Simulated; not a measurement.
## Electroresistance of Re/BeO/Ir

Aim: does the conductance of Re/BeO/Ir change when the barrier's polarity is reversed? The lower electrode is Re hcp(0001), the upper one Ir fcc(111); the barrier is BeO wurtzite(0001) (whole bilayers). In the first transport cell, after relaxation, the nearest pair of electrode and barrier is Re–O at 2.18 Å, along the normal, at the lower face and Ir–Be at 2.51 Å, along the normal, at the upper one. All share a net of side 2.77 Å, which strains the lower electrode by +0.0 %, the upper one by +1.2 % and the barrier by +2.2 %, against typed lattice constants near PBE's. The first steps treat the bulk electrodes alone.

Program: an electronic-structure code. Level of theory: PBE DFT, plane waves, PAW files, in the first sound run; inputs show where later runs differ. Results are calculated unless marked as measured.

**1. The starting structure**

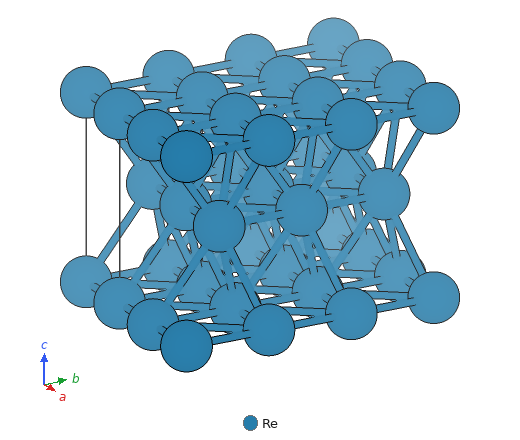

Start, viewed slightly off an axis; rhenium blue. 3×3×1 cells are drawn. Some periodic images of atoms are drawn too.

**2. The strained electrode, 2 atoms, electrode Re hcp(0001)**

The electrode is held to the junction's net and relaxed along the normal; its spacing is used for the ideal lead layers.

Contents of input.yaml:

```yaml
crystal:
  lattice:
    - [2.77, 0.0, 0.0]
    - [-1.385, 2.3988903685, 0.0]
    - [0.0, 0.0, 4.48]
  atoms:
    - { symbol: Re, position: [0.0, 0.0, 0.0] }
    - { symbol: Re, position: [0.3333333333, 0.6666666667, 0.5] }
kpoints:
  mp_grid: { grid: [18, 18, 7] }
scf:
  occupations: { method: fermi_dirac, width: 0.1 }
  max_iter: 150
hamiltonian:
  xc: pbe
relax:
  f_tol: 0.01
  max_steps: 40
  cell: { fix: [a, b, angles] }
```

Command:

```bash
dft run input.yaml --threads 4 --pin off --max-ram 12288MiB --backend cpu --events-out ev --progress --plain --runs-dir out
```

Numbers of over 12 decimals in the logs are rounded to 6 here.

Output:

```text
Engine: dft, aarch64-unknown-linux-gnu
Pseudopotentials: kind: paw
Pseudopotential: Re, paw, valence charge 15, recommended cutoff 420 eV (normal), Re.paw
Functional definition: PBE
  parameter kappa = 0.804
  parameter beta = 0.066725
  exchange = pbe_x(kappa = kappa, mu = beta*pi^2/3)
  correlation = pbe_c(beta = beta)
Crystal: 2 atoms, lattice volume = 29.769 Å³
Basis set: ecut = 420 eV, 579 PW (Γ), exchange–correlation on 40×40×60 points (8 copies of the dense FFT grid, shifted against one another)
Bands: 19, of which v1, the nominal top of the filled ones, is band 15 counted from 1 (14 counted from 0)
Symmetry: 24 space group operations
Space group: P63/mmc (ITA 194), of the structure as read, at distance tolerance 3.1e-5 Å
k-points: 148 of 2268
Non-local potential: Re, projectors of the file, l = 0: 3, l = 1: 2, l = 2: 2, l = 3: 1
PAW form: soft (Blöchl's): semilocal exchange-correlation on the pseudo side does not see the compensation charge
PAW one-centre angular grid: Re, 590 points (default); XC on 64 Gauss nodes
Initial density: superposition of atomic densities (neutral atoms: chi_scale 0, normalization atom), corrected by the library's trained network
Initial wavefunctions: pseudopotential atomic-orbital guess
Functional: x = pbe(κ = 0.804, μ = 0.219515), c = pbe(β = 0.066725)
SCF iter   1: F=—  HF=-21736.176800 eV  |F-HF|=—  |Δ(HF+E_count)|=         —  Δρ=7.70e-3  dr2=5.97e-3  ethr=1.77e-3  ⟨swp⟩=5.1  Hψ=12455  notcnv=0
preconditioner: auto → none  [metal: Δε(μ)=0.006 eV  Ē_g=6.017 eV  σ=0.100 eV  W_gap=0.02  n_scr=8 (ndim 8)  ℏωp=25.5 eV  f_vac=0.000  D(μ)=1.56/eV (n_scr^D=22)  sad-step TF]
SCF iter   2: F=—  HF=-21736.179472 eV  |F-HF|=—  |Δ(HF+E_count)|=   2.67e-3  Δρ=4.61e-3  dr2=2.25e-3  ethr=1.99e-5  ⟨swp⟩=1.5  Hψ=4338  notcnv=0
SCF iter   3: F=—  HF=-21736.180614 eV  |F-HF|=—  |Δ(HF+E_count)|=   1.14e-3  Δρ=2.43e-4  dr2=5.83e-6  ethr=7.51e-6  ⟨swp⟩=2.3  Hψ=3749  notcnv=0
SCF iter   4: F=—  HF=-21736.180648 eV  |F-HF|=—  |Δ(HF+E_count)|=   3.36e-5  Δρ=5.53e-5  dr2=4.75e-7  ethr=1.94e-8  ⟨swp⟩=2.0  Hψ=4720  notcnv=0
iter 5 did not close the SCF: its close was put off for the readings that it lacked (scf_convergence_deferred on its scf_iter line)
SCF iter   5: F=-21736.180648 eV  HF=-21736.180648 eV  |F-HF|=4.71e-9  |Δ(HF+E_count)|=   5.63e-8  Δρ=1.04e-5  dr2=1.74e-8  ethr=1.58e-9  ⟨swp⟩=3.0  Hψ=5244  notcnv=0
SCF iter   6: F=-21736.180648 eV  HF=-21736.180648 eV  |F-HF|=4.37e-11  |Δ(HF+E_count)|=  8.73e-10  Δρ=2.99e-6  dr2=7.65e-10  ethr=5.79e-11  ⟨swp⟩=2.0  Hψ=9247  notcnv=0
SCF 1 converged in 6 iterations: F = -21736.180648 eV  dr2 = 7.65e-10
  greatest PAW one-centre occupation: 1.000 electrons in one spin orbital (limit 2), on the Re atom at site 1 (counted from 0), in its partial waves of l = 0
relax step   1: F+E_penalty+E_count = -21736.18064752 eV  Δ(F+E_penalty+E_count) = +0.000e0 eV  max|allowed force component| = 7.401e-17 eV/Å  Δτ_max = 0.0000 Å  P = +1.750 GPa  Ω = 29.769 Å³  fix = [a, b, alpha, beta, gamma]  reactions: a +2.103, b +2.103 GPa  (6 SCF iters, dr2 threshold 1.00e-7 eV, accepted)
Crystal: 2 atoms, lattice volume = 29.900 Å³
Initial density: handed on by an earlier stage of this run
Initial wavefunctions: those handed on with the density
iter 1 solved again at ethr=2.77e-7 eV; its pass at ethr=3.10e-3 eV (dr2=8.31e-5 eV) is discarded
SCF iter   1: F=—  HF=-21736.180188 eV  |F-HF|=—  |Δ(HF+E_count)|=         —  Δρ=7.93e-4  dr2=1.39e-4  ethr=2.77e-7  ⟨swp⟩=2.8  Hψ=15192  notcnv=0
preconditioner: auto → none  [metal: Δε(μ)=0.018 eV  Ē_g=5.995 eV  σ=0.100 eV  W_gap=0.05  n_scr=8 (ndim 8)  ℏωp=25.4 eV  f_vac=0.000  D(μ)=1.56/eV (n_scr^D=22)]
SCF iter   2: F=—  HF=-21736.180168 eV  |F-HF|=—  |Δ(HF+E_count)|=   2.00e-5  Δρ=2.44e-4  dr2=7.37e-6  ethr=2.77e-7  ⟨swp⟩=2.4  Hψ=4409  notcnv=0
SCF iter   3: F=—  HF=-21736.180167 eV  |F-HF|=—  |Δ(HF+E_count)|=   9.36e-7  Δρ=6.91e-5  dr2=3.75e-7  ethr=2.46e-8  ⟨swp⟩=2.2  Hψ=3453  notcnv=0
iter 4 did not close the SCF: its close was put off for the readings that it lacked (scf_convergence_deferred on its scf_iter line)
SCF iter   4: F=-21736.180167 eV  HF=-21736.180167 eV  |F-HF|=8.62e-10  |Δ(HF+E_count)|=   1.03e-7  Δρ=2.88e-6  dr2=1.74e-9  ethr=1.25e-9  ⟨swp⟩=1.2  Hψ=2913  notcnv=0
iter 5 did not close the SCF: its close was put off for the readings that it lacked (scf_convergence_deferred on its scf_iter line)
SCF iter   5: F=-21736.180167 eV  HF=-21736.180167 eV  |F-HF|=1.82e-11  |Δ(HF+E_count)|=  8.99e-10  Δρ=4.90e-7  dr2=3.30e-11  ethr=5.81e-12  ⟨swp⟩=2.4  Hψ=5041  notcnv=0
SCF iter   6: F=-21736.180167 eV  HF=-21736.180167 eV  |F-HF|=7.28e-12  |Δ(HF+E_count)|=  1.09e-11  Δρ=1.17e-7  dr2=1.07e-12  ethr=1.00e-12  ⟨swp⟩=1.0  Hψ=6216  notcnv=0
SCF 2 converged in 6 iterations: F = -21736.180167 eV  dr2 = 1.07e-12
relax step   2: F+E_penalty+E_count = -21736.18016723 eV  Δ(F+E_penalty+E_count) = +4.803e-4 eV  max|allowed force component| = 8.558e-17 eV/Å  Δτ_max = 0.0000 Å  P = +0.141 GPa  Ω = 29.900 Å³  energy of the carried Pulay correction = -1.372e-4 eV  fix = [a, b, alpha, beta, gamma]  (6 SCF iters, dr2 threshold 2.00e-7 eV, rejected (line search))
Crystal: 2 atoms, lattice volume = 29.816 Å³
iter 1 solved again at ethr=1.08e-7 eV; its pass at ethr=3.10e-3 eV (dr2=3.25e-5 eV) is discarded
SCF iter   1: F=—  HF=-21736.180738 eV  |F-HF|=—  |Δ(HF+E_count)|=         —  Δρ=5.07e-4  dr2=5.68e-5  ethr=1.08e-7  ⟨swp⟩=2.9  Hψ=15073  notcnv=0
preconditioner: auto → none  [metal: Δε(μ)=0.015 eV  Ē_g=6.015 eV  σ=0.100 eV  W_gap=0.04  n_scr=8 (ndim 8)  ℏωp=25.4 eV  f_vac=0.000  D(μ)=1.56/eV (n_scr^D=22)]
SCF iter   2: F=—  HF=-21736.180750 eV  |F-HF|=—  |Δ(HF+E_count)|=   1.25e-5  Δρ=1.58e-4  dr2=3.05e-6  ethr=1.08e-7  ⟨swp⟩=2.4  Hψ=4445  notcnv=0
SCF iter   3: F=—  HF=-21736.180749 eV  |F-HF|=—  |Δ(HF+E_count)|=   7.47e-7  Δρ=4.43e-5  dr2=1.53e-7  ethr=1.02e-8  ⟨swp⟩=2.2  Hψ=3486  notcnv=0
SCF iter   4: F=—  HF=-21736.180749 eV  |F-HF|=—  |Δ(HF+E_count)|=   4.18e-8  Δρ=1.55e-6  dr2=4.47e-10  ethr=5.10e-10  ⟨swp⟩=1.2  Hψ=2877  notcnv=0
iter 5 did not close the SCF: its close was put off for the readings that it lacked (scf_convergence_deferred on its scf_iter line)
SCF iter   5: F=-21736.180749 eV  HF=-21736.180749 eV  |F-HF|=3.64e-12  |Δ(HF+E_count)|=  1.96e-10  Δρ=2.76e-7  dr2=1.01e-11  ethr=1.49e-12  ⟨swp⟩=2.4  Hψ=5033  notcnv=0
SCF iter   6: F=-21736.180749 eV  HF=-21736.180749 eV  |F-HF|=3.64e-12  |Δ(HF+E_count)|=  3.64e-12  Δρ=6.55e-8  dr2=3.70e-13  ethr=1.00e-12  ⟨swp⟩=4.0  Hψ=11780  notcnv=0
SCF 3 converged in 6 iterations: F = -21736.180749 eV  dr2 = 3.70e-13
relax step   3: F+E_penalty+E_count = -21736.18074929 eV  Δ(F+E_penalty+E_count) = -1.018e-4 eV  max|allowed force component| = 1.295e-16 eV/Å  Δτ_max = 0.0000 Å  P = +1.168 GPa  Ω = 29.816 Å³  energy of the carried Pulay correction = -4.921e-5 eV  fix = [a, b, alpha, beta, gamma]  reactions: a +1.757, b +1.757 GPa  (6 SCF iters, accepted)
Initial wavefunctions: pseudopotential atomic-orbital guess (no wavefunctions were taken with the density)
iter 1 solved again at ethr=1.51e-8 eV; its pass at ethr=3.10e-3 eV (dr2=4.53e-6 eV) is discarded
SCF iter   1: F=—  HF=-21736.180770 eV  |F-HF|=—  |Δ(HF+E_count)|=         —  Δρ=8.16e-6  dr2=2.74e-9  ethr=1.51e-8  ⟨swp⟩=3.6  Hψ=20050  notcnv=0
preconditioner: auto → none  [metal: Δε(μ)=0.014 eV  Ē_g=6.015 eV  σ=0.100 eV  W_gap=0.04  n_scr=8 (ndim 8)  ℏωp=25.4 eV  f_vac=0.000  D(μ)=1.56/eV (n_scr^D=22)]
SCF iter   2: F=—  HF=-21736.180802 eV  |F-HF|=—  |Δ(HF+E_count)|=   3.19e-5  Δρ=4.08e-6  dr2=6.10e-10  ethr=9.15e-12  ⟨swp⟩=2.5  Hψ=5199  notcnv=0
SCF iter   3: F=—  HF=-21736.180802 eV  |F-HF|=—  |Δ(HF+E_count)|=  3.13e-10  Δρ=5.70e-7  dr2=3.31e-11  ethr=2.03e-12  ⟨swp⟩=2.0  Hψ=4963  notcnv=0
iter 4 did not close the SCF: its close was put off for the readings that it lacked (scf_convergence_deferred on its scf_iter line)
SCF iter   4: F=-21736.180802 eV  HF=-21736.180802 eV  |F-HF|=7.28e-12  |Δ(HF+E_count)|=  1.09e-11  Δρ=1.37e-7  dr2=1.90e-12  ethr=1.00e-12  ⟨swp⟩=1.0  Hψ=2812  notcnv=0
iter 5 did not close the SCF: its close was put off for the readings that it lacked (scf_convergence_deferred on its scf_iter line)
SCF iter   5: F=-21736.180802 eV  HF=-21736.180802 eV  |F-HF|=1.82e-11  |Δ(HF+E_count)|=  7.28e-12  Δρ=2.47e-8  dr2=6.88e-14  ethr=1.00e-12  ⟨swp⟩=1.0  Hψ=2812  notcnv=0
iter 6 did not close the SCF: its close was put off for the readings that it lacked (scf_convergence_deferred on its scf_iter line)
SCF iter   6: F=-21736.180802 eV  HF=-21736.180802 eV  |F-HF|=7.28e-12  |Δ(HF+E_count)|=  7.28e-12  Δρ=6.82e-9  dr2=6.00e-15  ethr=1.00e-12  ⟨swp⟩=1.0  Hψ=2812  notcnv=0
iter 7 did not close the SCF: its close was put off for the readings that it lacked (scf_convergence_deferred on its scf_iter line)
SCF iter   7: F=-21736.180802 eV  HF=-21736.180802 eV  |F-HF|=3.64e-12  |Δ(HF+E_count)|=  3.64e-12  Δρ=2.58e-9  dr2=8.16e-16  ethr=1.00e-12  ⟨swp⟩=1.0  Hψ=2812  notcnv=0
SCF iter   8: F=-21736.180802 eV  HF=-21736.180802 eV  |F-HF|=2.18e-11  |Δ(HF+E_count)|=  1.46e-11  Δρ=1.73e-10  dr2=8.85e-18  ethr=1.00e-12  ⟨swp⟩=1.7  Hψ=6477  notcnv=0
SCF 4 converged in 8 iterations: F = -21736.180802 eV  dr2 = 8.85e-18
relax step   4: F+E_penalty+E_count = -21736.18080220 eV  Δ(F+E_penalty+E_count) = -5.291e-5 eV  max|allowed force component| = 1.110e-16 eV/Å  Δτ_max = 0.0000 Å  P = +1.168 GPa  Ω = 29.816 Å³  fix = [a, b, alpha, beta, gamma]  reactions: a +1.756, b +1.756 GPa  stress off target by 9.14e-3 GPa on what of the cell is left free  SCF on the basis re-selected at this cell (its energy is not comparable with the rows above)  (8 SCF iters)
basis re-selected at this cell: Δ(F+E_penalty+E_count) = -5.291e-5 eV, ΔP = -0.000 GPa vs the last step (what re-selecting the basis moved, of the pressure what is left beyond the Pulay correction that the steps carried, after the strain that the cell walked since its last selection, with what the two solves' SCF thresholds leave and, on support functions, any second-order correction that the steps lacked; it is no m [...]
SCF converged after 8 iterations
Free energy (F): -21736.180802 eV
Harris-Foulkes:  -21736.180802 eV  (|F-HF|=2.18e-11)
Internal energy: -21736.128209 eV  (E = F + TS)
E sigma→0 (E₀):  -21736.154505 eV
Entropy (-TS):   -0.052594 eV (-26.297 meV/atom)
Fermi energy:    23.631231 eV
--- Per-component energies (eV) ---
  E_band       = -153.310869
  E_kinetic    = 1081.512001
  E_local      = -1536.676083  (includes V_loc(G=0)·N_el)
  E_nonlocal   = 96.840931
  E_hartree    = 549.900726
  E_xc         = -807.844314
  E_vxc        = -608.014526  (∫ρ·V_xc dr)
  E_paw        = -17317.871474  (= ΣΔE_a)
  E_vpaw       = -286.774493  (= ΣTr[D̂ρ^β])
  E_aug_tail   = -0.000152  (compensation charges beyond the density's cutoff)
  E_ewald      = -3801.989844
  E_smearing   = -0.052594  (= −TS)
  E_closure    = 0.000000  (closes the sum)
  Σ components = -21736.180802   (vs F -21736.180802, Δ=0.00e0)
--- Forces (eV/Å), atoms counted from 1 ---
  atom   1  Re    -0.00000000     0.00000000     0.00000000
  atom   2  Re    -0.00000000    -0.00000000     0.00000000
  max |Σ_I F_I| component: 1.85e-17 eV/Å
--- Stress (GPa, compression-positive) ---
        1.756074       0.000000       0.000000
       -0.000000       1.756074       0.000000
        0.000000       0.000000      -0.009140
  P = ⅓ Tr σ = 1.1677 GPa (11.677 kbar)
--- Relaxed structure (3 steps of the walk, 2 accepted, 1 SCFs on fresh bases) ---
  F+E_penalty+E_count = -21736.18080220 eV   max|allowed force component| = 1.110e-16 eV/Å   (the final SCF, on the basis selected at the relaxed cell)
  cell:  # Å, volume = 29.8161 Å³
    - [2.770000, 0, 0.0]
    - [-1.385000, 2.398890, 0.0]
    - [0.0, 0.0, 4.487046]
  atoms:
    - { symbol: Re, position: [9.251858539620023e-18, -5.08852219630634e-17, 0.0] }
    - { symbol: Re, position: [0.333333, 0.666667, 0.500000] }
```

Wall time 4.8 s (4 threads of Arm Neoverse V1, shared host); peak memory 0.37 GiB; 18 s of CPU time.

Step by step:

| step | energy less that of the first step (eV) | largest force component (eV/Å) | pressure (GPa) | volume (Å³) |
| --- | --- | --- | --- | --- |
| 1 | 0.0000 | 0.0000 | 1.75 | 29.77 |
| 2 | 0.0005 | 0.0000 | 0.14 | 29.90 |
| 3 | -0.0001 | 0.0000 | 1.17 | 29.82 |
| 4* | -0.0002 | 0.0000 | 1.17 | 29.82 |

Relaxation steps marked * repeat the geometry before them on a plane-wave basis chosen anew for their cell, so energy and pressure can jump there. Relaxation step 2 was tried and not accepted.

Forces are held to the 24 operations that the run works with; a distortion that breaks them can't arise in this run.

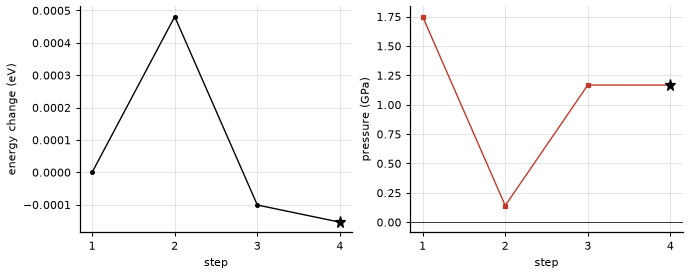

Energy and pressure along the relaxation. Stars mark steps on a basis chosen anew.

```csv
"conventional cell, symmetrised",before,after,change
a (Å),2.770,2.770,+0.0 %
b (Å),2.770,2.770,+0.0 %
c (Å),4.480,4.487,+0.2 %
volume (Å³/atom),14.88,14.91,+0.2 %
```

The relaxed structure:

```
Re
1.0
     2.77000    0.00000    0.00000
    -1.38500    2.39889    0.00000
     0.00000    0.00000    4.48705
Re
2
Direct
  0.00000 0.00000 0.00000
  0.33333 0.66667 0.50000
```

This step gave:

* free energy: -21736.1808 eV
* Fermi energy: 23.63 eV
* pressure: 1.168 GPa

(Continued in part 2 of 7.)

[Logs are printed without paths, hosts, clocks, repeated set-up lines and the standing remarks that a program may print on its own settings, such as how far it seeks lower states.]

[Hosts, paths, dates, database ids (printed as entryN), source tags and the programs' standing remarks are cut or masked in the printed files.]
